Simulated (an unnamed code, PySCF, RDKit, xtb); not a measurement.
# Which structure has the formula BSi2H5F2?, part 3 of 3

Only the formula BSi2H5F2 is given. Aim: find the structure of lowest free energy at 298.15 K, then its properties.

xtb, the unnamed code and PySCF; isolated molecules. The steps go on from the part before.

### 12 Putting it together

Energies in kcal/mol from c653a; G adds the thermal terms to the CCSD(T)/def2-SVP + MP2/def2-TZVPP - MP2/def2-SVP energy. The columns left of the relaxed level are at the tight-binding geometries.

```csv
label,SMILES,spin,GFN2-xTB,HF/STO-3G,r2SCAN-D4/def2-SVP,"r2SCAN-D4/def2-SVP, relaxed",HF/def2-SVP,MP2/def2-SVP,CCSD(T)/def2-SVP + MP2/def2-TZVPP - MP2/def2-SVP,G,share at equilibrium,T1
c653a,[F][Si]([F])[BH2][SiH3] ‡,singlet,0.0,0.0,0.0,0.0,0.0,0.0,0.0,0.0,49.7 %,0.014
c318b,B[SiH2][SiH](F)F,singlet,4.4,-8.5,4.1,3.0,-16.6,0.9,0.2,0.1,42.3 %,0.014
c372a,FB[SiH2][SiH2]F,singlet,10.9,-40.3,-1.3,-1.0,-19.4,-2.7,2.1,1.5,4.0 %,0.015
c495c,F[SiH](F)B[SiH3],singlet,6.0,-2.1,6.8,6.7,-16.0,3.5,2.7,1.5,4.0 %,0.013
```

‡ marks the bonded skeleton alone, with all bonds drawn single: no Lewis structure was assigned that passes a check against the bond lengths.

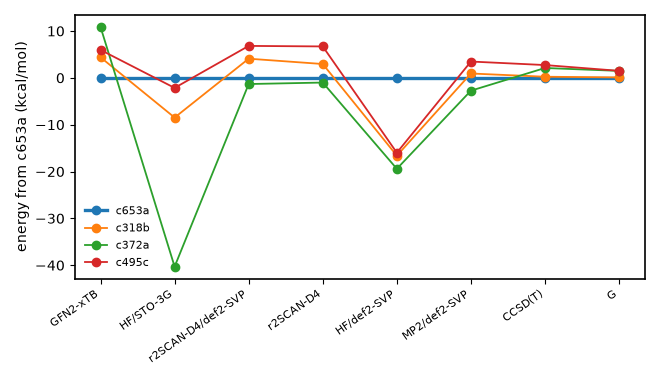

The finalists at each level, measured from c653a.

Lowest found: c653a, `[F][Si]([F])[BH2][SiH3]` ‡, a singlet of point group Cs. Bond lengths: B1–Si4 1.883 Å, F2–Si4 1.607 Å, F3–Si4 1.607 Å, B1–Si5 2.063 Å, B1–H6 1.211 Å, B1–H7 1.212 Å, Si5–H8 1.499 Å, Si5–H9 1.496 Å, Si5–H10 1.499 Å. Some angles: B1–Si4–F2 127.4°, B1–Si4–F3 127.3°, F2–Si4–F3 103.5°, Si4–B1–Si5 95.1°, Si4–B1–H6 110.5°, Si4–B1–H7 110.3°, Si5–B1–H6 107.4°, Si5–B1–H7 107.4°, B1–Si5–H8 113.8°, B1–Si5–H9 106.3°.

```xyz
10

B    -1.8877   -0.4648   -0.1983
F     0.9474    0.8646   -0.2146
F    -0.9451    2.5052    0.0985
Si   -0.6564    0.9598   -0.2335
Si   -1.7861   -0.7424    1.8433
H    -1.4140   -1.4492   -0.7221
H    -3.0023   -0.0647   -0.4544
H    -2.2060    0.4573    2.6376
H    -2.7238   -1.8631    2.1618
H    -0.4210   -1.1213    2.3322
```

‡ marks the bonded skeleton alone, with all bonds drawn single: no Lewis structure was assigned that passes a check against the bond lengths.

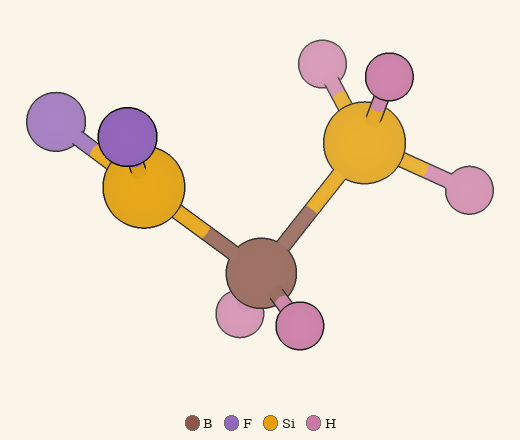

The lowest structure found, seen from a chosen angle (boron brown, fluorine purple, silicon amber, hydrogen pink).

### 13 Density, orbitals and dipole (PBE0/def2-TZVPD)

The input, input.yaml:

```yaml
crystal:
  periodic: [false, false, false]
  atoms:
    - symbol: B
      position_ang: [-1.887703, -0.464820, -0.198332]
    - symbol: F
      position_ang: [0.947367, 0.864608, -0.214572]
    - symbol: F
      position_ang: [-0.945145, 2.505163, 0.098463]
    - symbol: Si
      position_ang: [-0.656443, 0.959838, -0.233485]
    - symbol: Si
      position_ang: [-1.786070, -0.742443, 1.843300]
    - symbol: H
      position_ang: [-1.414045, -1.449175, -0.722086]
    - symbol: H
      position_ang: [-3.002266, -0.064748, -0.454419]
    - symbol: H
      position_ang: [-2.205981, 0.457289, 2.637571]
    - symbol: H
      position_ang: [-2.723830, -1.863090, 2.161789]
    - symbol: H
      position_ang: [-0.420999, -1.121290, 2.332174]
basis:
  gaussian:
    orbitals: def2-TZVPD
output:
  forces: true
  orbitals: {seedname: orbitals}
hamiltonian:
  xc: {name: PBE0}
```

Run with:

```
$ dft run input.yaml --threads 2 --pin off --max-ram 4350MiB --events-out events.jsonl --progress --plain --runs-dir runs
```

Output, cut to the lines that bear on the results:

```text
Warning: RAYON_NUM_THREADS=2 ignored (pool sized by the plan → 2); use --threads N
Functional definition: PBE0
  name "PBE0"
[...]
1406 factors; their error is unknown
[...]
mean field -21939.46433715 eV, -806.2604432872 hartree, gradient 5.9e-5 eV, S^2 0.000000; 0 other end points of the search recorded, 0 dependent functions left out
[...]
reference -21939.46438534 eV, -806.2604450581 hartree; 28, 28 occupied and 220, 220 virtual orbitals, 1406 factors
[...]
Atom 5 at    -1.414045    -1.449175    -0.722086 Å, force    -0.099817     0.238949     0.082878 eV/Å
Atom 6 at    -3.002266    -0.064748    -0.454419 Å, force     0.259995    -0.075178     0.022192 eV/Å
Atom 7 at    -2.205981     0.457289     2.637571 Å, force     0.027727    -0.110367    -0.073484 eV/Å
Atom 8 at    -2.723830    -1.863090     2.161789 Å, force     0.086476     0.108152    -0.056218 eV/Å
Atom 9 at    -0.420999    -1.121290     2.332174 Å, force    -0.124761     0.024132    -0.047266 eV/Å
Dipole moment:     0.053736     0.088196    -0.138863 e Å
```

It took 5.1 s on 2 threads of Intel Xeon 6975P-C (Granite Rapids), shared host; peak memory 0.77 GiB.

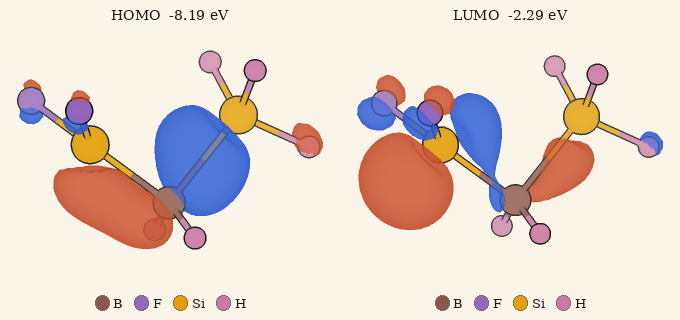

Frontier orbitals of this run, surfaces at ±0.2 Å^-3/2.

### 14 Frequencies after a tight-binding relaxation (GFN2-xTB)

The input, start.xyz:

```xyz
10
c653a
B     -1.887703    -0.464820    -0.198332
F      0.947367     0.864608    -0.214572
F     -0.945145     2.505163     0.098463
Si    -0.656443     0.959838    -0.233485
Si    -1.786070    -0.742443     1.843300
H     -1.414045    -1.449175    -0.722086
H     -3.002266    -0.064748    -0.454419
H     -2.205981     0.457289     2.637571
H     -2.723830    -1.863090     2.161789
H     -0.420999    -1.121290     2.332174
```

Run with:

```
$ xtb start.xyz --gfn 2 --ohess tight
```

Output, cut to the lines that bear on the results:

```text
[...]
         ::                     SUMMARY                     ::
         :::::::::::::::::::::::::::::::::::::::::::::::::::::
         :: total energy             -16.807405710420 Eh    ::
         :: gradient norm              0.000135320096 Eh/a0 ::
         :: HOMO-LUMO gap              2.317990163302 eV    ::
         ::.................................................::
         :: SCC energy               -16.894763883235 Eh    ::
         :: -> isotropic ES            0.063383410760 Eh    ::
         :: -> anisotropic ES          0.006152492240 Eh    ::
         :: -> anisotropic XC         -0.006340703861 Eh    ::
         :: -> dispersion             -0.006821285196 Eh    ::
         :: repulsion energy           0.087358172815 Eh    ::
         :: add. restraining           0.000000000000 Eh    ::
         :: total charge               0.000000000000 e     ::
         :::::::::::::::::::::::::::::::::::::::::::::::::::::
[...]
          | TOTAL ENERGY              -16.807405710419 Eh   |
          | TOTAL ENTHALPY            -16.747495797997 Eh   |
          | TOTAL FREE ENERGY         -16.789796057590 Eh   |
          | GRADIENT NORM               0.000135348249 Eh/α |
[...]
```

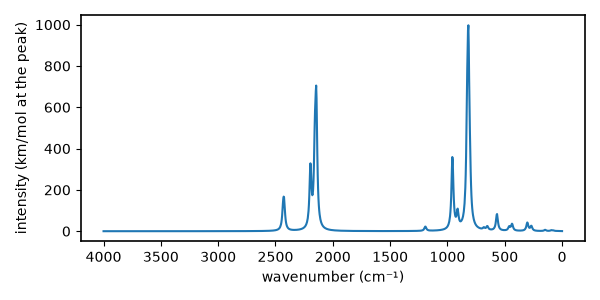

Harmonic infrared spectrum, unscaled, lines broadened by 10 cm⁻¹.

### 15 Electronic excitations (TD-CAM-B3LYP/def2-SVPD)

An in-house driver calls PySCF's response routines at TD-CAM-B3LYP/def2-SVPD; it has no typed input.

Output:

```text
coarse grid: 9608 points
cycle   1  E = -806.0020455172  dE =  2.178e-01  |g| = 6.900e-01  |ddm| = 3.708e+00
cycle   2  E = -805.9721039163  dE =  2.994e-02  |g| = 8.844e-01  |ddm| = 1.772e+00
cycle   3  E = -806.1005035208  dE = -1.284e-01  |g| = 7.050e-02  |ddm| = 7.606e-01
cycle   4  E = -806.1016637114  dE = -1.160e-03  |g| = 2.167e-02  |ddm| = 1.583e-01
cycle   5  E = -806.1018292108  dE = -1.655e-04  |g| = 5.527e-03  |ddm| = 5.825e-02
cycle   6  E = -806.1018406856  dE = -1.147e-05  |g| = 7.166e-04  |ddm| = 1.273e-02
cycle   7  E = -806.1018411109  dE = -4.253e-07  |g| = 2.958e-04  |ddm| = 4.086e-03
final grid: 85128 points
cycle   8  E = -806.2026078375  dE = -8.415e-06  |g| = 1.530e-03  |ddm| = 2.730e-02
cycle   9  E = -806.2026077096  dE =  1.279e-07  |g| = 1.890e-03  |ddm| = 3.527e-03
cycle  10  E = -806.2026082552  dE = -5.456e-07  |g| = 9.762e-05  |ddm| = 1.264e-03
cycle  11  E = -806.2026082578  dE = -2.550e-09  |g| = 4.712e-05  |ddm| = 3.467e-04
cycle  12  E = -806.2026082586  dE = -8.251e-10  |g| = 1.405e-05  |ddm| = 9.975e-05
converged SCF energy = -806.2026082586

Static polarisability (au): isotropic 75.079, principal 62.440 68.011 94.788

Singlet excitations
state   eV       nm        f      main configurations
  1   5.3761    230.6   0.22844   H->L 0.88
  2   5.8628    211.5   0.03200   H->L+1 0.91
  3   6.1972    200.1   0.17804   H-1->L 0.82
  4   6.2546    198.2   0.00045   H-2->L 0.89
  5   7.1702    172.9   0.00338   H->L+2 0.78, H-3->L 0.10
  6   7.2406    171.2   0.00002   H-3->L 0.43, H-2->L+1 0.32, H->L+2 0.17
  7   7.3540    168.6   0.01897   H-1->L+1 0.87
  8   7.5896    163.4   0.00398   H-2->L+1 0.54, H-3->L 0.30

Triplet excitations (Tamm-Dancoff, eV): 3.8024 5.2821 5.5932
```

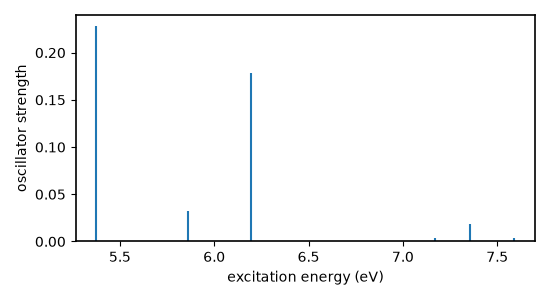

Vertical excitations as sticks.

The roots found:

```csv
excited state,energy (eV),strength
1,5.376,0.2284
2,5.863,0.0320
3,6.197,0.1780
4,6.255,0.0004
5,7.170,0.0034
6,7.241,0.0000
7,7.354,0.0190
8,7.590,0.0040
```

### 16 NMR shieldings (GIAO PBE0/pcSseg-1)

An in-house driver calls PySCF's response routines at GIAO PBE0/pcSseg-1; it has no typed input.

Output:

```text
coarse grid: 9608 points
cycle   1  E = -805.9342382093  dE =  2.426e-01  |g| = 7.538e-01  |ddm| = 2.828e+00
cycle   2  E = -805.8336629856  dE =  1.006e-01  |g| = 1.105e+00  |ddm| = 1.473e+00
cycle   3  E = -806.0477581232  dE = -2.141e-01  |g| = 6.892e-02  |ddm| = 8.405e-01
cycle   4  E = -806.0487448275  dE = -9.867e-04  |g| = 3.032e-02  |ddm| = 1.001e-01
cycle   5  E = -806.0489991126  dE = -2.543e-04  |g| = 8.144e-03  |ddm| = 4.346e-02
cycle   6  E = -806.0490215931  dE = -2.248e-05  |g| = 1.248e-03  |ddm| = 1.149e-02
cycle   7  E = -806.0490221199  dE = -5.268e-07  |g| = 2.100e-04  |ddm| = 2.273e-03
final grid: 85128 points
cycle   8  E = -806.0872806023  dE = -2.024e-05  |g| = 3.332e-03  |ddm| = 1.437e-02
cycle   9  E = -806.0872792392  dE =  1.363e-06  |g| = 3.683e-03  |ddm| = 7.572e-03
cycle  10  E = -806.0872839745  dE = -4.735e-06  |g| = 5.937e-04  |ddm| = 4.750e-03
cycle  11  E = -806.0872840587  dE = -8.429e-08  |g| = 1.842e-04  |ddm| = 7.442e-04
cycle  12  E = -806.0872840634  dE = -4.687e-09  |g| = 3.880e-05  |ddm| = 1.231e-04
cycle  13  E = -806.0872840638  dE = -3.724e-10  |g| = 1.268e-05  |ddm| = 6.150e-05
converged SCF energy = -806.0872840638

GIAO shielding tensors (ppm)
atom      isotropic    diamagn.    paramagn.     s11        s22        s33       span
  0 B      156.365     202.290     -45.925    149.503    157.006    162.588     13.086
  1 F      231.714     472.701    -240.987     90.381    222.870    381.891    291.510
  2 F      232.102     469.182    -237.080     91.377    222.821    382.109    290.733
  3 Si     286.936     879.121    -592.184     65.652    279.547    515.610    449.959
  4 Si     436.327     879.291    -442.964    402.802    429.540    476.640     73.838
  5 H       30.216      29.864       0.352     26.804     28.267     35.576      8.772
  6 H       30.219      28.735       1.484     26.802     28.281     35.574      8.771
  7 H       27.648      28.424      -0.775     24.275     25.831     32.839      8.564
  8 H       26.901      27.977      -1.076     23.652     24.703     32.349      8.697
  9 H       27.650      29.047      -1.397     24.284     25.800     32.866      8.582
```

Isotropic shieldings (absolute, not shifts):

```csv
atoms,shielding (ppm)
B1,156.4
F2,231.7
F3,232.1
Si4,286.9
Si5,436.3
H6,30.22
H7,30.22
H8,27.65
H9,26.90
H10,27.65
```

### 17 The cation at the same geometry (PBE0/def2-TZVPD)

The input, input.yaml:

```yaml
basis:
  gaussian:
    orbitals: def2-TZVPD
crystal:
  periodic: [false, false, false]
  atoms:
    - {symbol: B, position_ang: [-1.887703, -0.464820, -0.198332]}
    - {symbol: F, position_ang: [0.947367, 0.864608, -0.214572]}
    - {symbol: F, position_ang: [-0.945145, 2.505163, 0.098463]}
    - {symbol: Si, position_ang: [-0.656443, 0.959838, -0.233485]}
    - {symbol: Si, position_ang: [-1.786070, -0.742443, 1.843300]}
    - {symbol: H, position_ang: [-1.414045, -1.449175, -0.722086]}
    - {symbol: H, position_ang: [-3.002266, -0.064748, -0.454419]}
    - {symbol: H, position_ang: [-2.205981, 0.457289, 2.637571]}
    - {symbol: H, position_ang: [-2.723830, -1.863090, 2.161789]}
    - {symbol: H, position_ang: [-0.420999, -1.121290, 2.332174]}
total_charge: 1
magnetization:
  spin_polarized: true
  initial_magnetization: 1
hamiltonian:
  xc: {name: PBE0}
```

Run with:

```
$ dft run input.yaml --threads 2 --pin off --max-ram 4350MiB --events-out events.jsonl --progress --plain --runs-dir runs
```

Output, cut to the lines that bear on the results:

```text
Warning: RAYON_NUM_THREADS=2 ignored (pool sized by the plan → 2); use --threads N
Functional definition: PBE0
  name "PBE0"
[...]
1406 factors; their error is unknown
[...]
mean field -21929.36194314 eV, -805.8891871549 hartree, gradient 2.3e-5 eV, S^2 0.756920; 2 other end points of the search recorded, 0 dependent functions left out
reference -21929.36198813 eV, -805.8891888082 hartree; 28, 27 occupied and 220, 221 virtual orbitals, 1406 factors
Total energy: -21929.36198813 eV, -805.8891888082 hartree
```

It took 9.9 s on 2 threads of Intel Xeon 6975P-C (Granite Rapids), shared host; peak memory 0.91 GiB.

Difference from the parent: 10.10 eV.

### 18 The anion at the same geometry (PBE0/def2-TZVPD)

The input, input.yaml:

```yaml
crystal:
  periodic: [false, false, false]
  atoms:
    - symbol: B
      position_ang: [-1.887703, -0.464820, -0.198332]
    - symbol: F
      position_ang: [0.947367, 0.864608, -0.214572]
    - symbol: F
      position_ang: [-0.945145, 2.505163, 0.098463]
    - symbol: Si
      position_ang: [-0.656443, 0.959838, -0.233485]
    - symbol: Si
      position_ang: [-1.786070, -0.742443, 1.843300]
    - symbol: H
      position_ang: [-1.414045, -1.449175, -0.722086]
    - symbol: H
      position_ang: [-3.002266, -0.064748, -0.454419]
    - symbol: H
      position_ang: [-2.205981, 0.457289, 2.637571]
    - symbol: H
      position_ang: [-2.723830, -1.863090, 2.161789]
    - symbol: H
      position_ang: [-0.420999, -1.121290, 2.332174]
basis:
  gaussian:
    orbitals: def2-TZVPD
total_charge: -1
magnetization:
  spin_polarized: true
  initial_magnetization: 1
hamiltonian:
  xc: pbe0
scf:
  lower_state_search: off
```

Run with:

```
$ dft run input.yaml --threads 2 --pin off --max-ram 4350MiB --events-out events.jsonl --progress --plain --runs-dir runs
```

Output, cut to the lines that bear on the results:

```text
Warning: RAYON_NUM_THREADS=2 ignored (pool sized by the plan → 2); use --threads N
Functional definition: PBE0
  name "PBE0"
[...]
1406 factors; their error is unknown
[...]
mean field -21940.10323835 eV, -806.2839224734 hartree, gradient 3.8e-6 eV, S^2 0.756457; 0 other end points of the search recorded, 0 dependent functions left out
reference -21940.10329835 eV, -806.2839246781 hartree; 29, 28 occupied and 219, 220 virtual orbitals, 1406 factors
Total energy: -21940.10329835 eV, -806.2839246781 hartree
Checks for a lower state left out: stability, starts, cluster_reference, orbital_swaps, neighbouring_geometries, increment
```

Wall time 6 s (2 threads of Intel Xeon 6975P-C (Granite Rapids), shared host); peak memory 0.83 GiB.

Parent less the species with the added electron: 0.64 eV.

### 19 The triplet at the same geometry (PBE0/def2-TZVPD)

The input, input.yaml:

```yaml
crystal:
  periodic: [false, false, false]
  atoms:
    - {symbol: B, position_ang: [-1.887703, -0.464820, -0.198332]}
    - {symbol: F, position_ang: [0.947367, 0.864608, -0.214572]}
    - {symbol: F, position_ang: [-0.945145, 2.505163, 0.098463]}
    - {symbol: Si, position_ang: [-0.656443, 0.959838, -0.233485]}
    - {symbol: Si, position_ang: [-1.786070, -0.742443, 1.843300]}
    - {symbol: H, position_ang: [-1.414045, -1.449175, -0.722086]}
    - {symbol: H, position_ang: [-3.002266, -0.064748, -0.454419]}
    - {symbol: H, position_ang: [-2.205981, 0.457289, 2.637571]}
    - {symbol: H, position_ang: [-2.723830, -1.863090, 2.161789]}
    - {symbol: H, position_ang: [-0.420999, -1.121290, 2.332174]}
basis:
  gaussian:
    orbitals: def2-TZVPD
hamiltonian:
  xc: pbe0
magnetization:
  spin_polarized: true
  initial_magnetization: 2
```

Run with:

```
$ dft run input.yaml --threads 2 --pin off --max-ram 4350MiB --events-out events.jsonl --progress --plain --runs-dir runs
```

Output, cut to the lines that bear on the results:

```text
Warning: RAYON_NUM_THREADS=2 ignored (pool sized by the plan → 2); use --threads N
Functional definition: PBE0
  name "PBE0"
[...]
1406 factors; their error is unknown
[...]
mean field -21935.71958822 eV, -806.1228263024 hartree, gradient 1.2e-5 eV, S^2 2.006684; 2 other end points of the search recorded, 0 dependent functions left out
reference -21935.71964327 eV, -806.1228283253 hartree; 29, 27 occupied and 219, 221 virtual orbitals, 1406 factors
Total energy: -21935.71964327 eV, -806.1228283253 hartree
```

Wall time 9 s (2 threads of Intel Xeon 6975P-C (Granite Rapids), shared host); peak memory 0.92 GiB.

It lies 3.74 eV above the singlet.

### 20 Outcome

What follows sums up all 3 parts.

```
                                                     quantity                                                                     value
                                       lowest structure found                                    [F][Si]([F])[BH2][SiH3] ‡, singlet, Cs
                                                next finalist                       B[SiH2][SiH](F)F, singlet, 0.1 kcal/mol higher in G
                    share at equilibrium, among the finalists                                                                    49.7 %
                                                       funnel  48 starts, 42 minima at GFN2-xTB, 20 screening runs, 6 relaxed, 4 ranked
harmonic wavenumbers, lowest and highest (r2SCAN-D4/def2-SVP)                                                          48 and 2635 cm⁻¹
                          rotational constants, same geometry                                             0.1601, 0.05808, 0.05329 cm⁻¹
                              dipole moment (PBE0/def2-TZVPD)                                                                    0.83 D
                                HOMO energy (PBE0/def2-TZVPD)                                                                  -8.19 eV
                                LUMO energy (PBE0/def2-TZVPD)                                                                  -2.29 eV
                              HOMO–LUMO gap (PBE0/def2-TZVPD)                                                                   5.90 eV
                   lowest excitation (TD-CAM-B3LYP/def2-SVPD)                                                       5.38 eV (f = 0.228)
          lowest triplet excitation, same level, Tamm-Dancoff                                                                   3.80 eV
                                   vertical ionisation energy                                                                  10.10 eV
                                   vertical electron affinity                                                                   0.64 eV
                                vertical triplet less singlet                                                                  +3.74 eV
```

In words: The search ends on `[F][Si]([F])[BH2][SiH3]` ‡. Its margin of 0.1 kcal/mol is inside the likely error of CCSD(T)/def2-SVP + MP2/def2-TZVPP - MP2/def2-SVP with harmonic terms (about 1.5 kcal/mol), so the order of the first two is not settled. GFN2-xTB favours the singlet [F][SiH]([F])[BH2][SiH2] ‡ (c984a, not a finalist); HF/STO-3G, r2SCAN-D4/def2-SVP, r2SCAN-D4/def2-SVP, relaxed, HF/def2-SVP and MP2/def2-SVP favour the singlet FB[SiH2][SiH2]F. 15 minima inside the window were never screened. Lowest found is not proven lowest: the search is finite, and each finalist counts with one conformer. Patterns outside the rules of the enumeration were met only by chance.

‡ marks the bonded skeleton alone, with all bonds drawn single: no Lewis structure was assigned that passes a check against the bond lengths.
